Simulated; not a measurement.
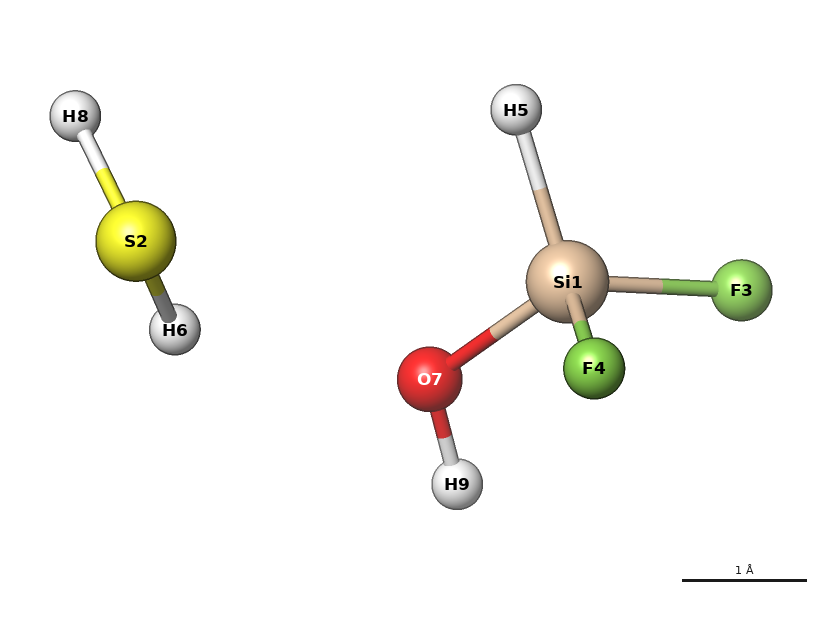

The atoms are numbered. Computed geometry: PBE0-D4/def2-TZVP optimisation.

How are the neighbours of atom 7 arranged?

Answer. O7 has 2 neighbours (Si1 at 1.62, H9 at 0.96 Å); the arrangement is bent.

What is the geometry at Si1?

Answer. Si1 has 4 neighbours (F3 at 1.59, F4 at 1.58, H5 at 1.46, O7 at 1.62 Å); the arrangement is tetrahedral.

How are the neighbours of atom 2 arranged?

Answer. S2 has 2 neighbours (H6 at 1.34, H8 at 1.34 Å); the arrangement is bent.

Run time: the PBE0-D4/def2-TZVP run behind this (9 atoms in its input) needed 78 s (wall time) on 4 threads of Arm Neoverse V1. The host was shared with other jobs. The program was a development build.
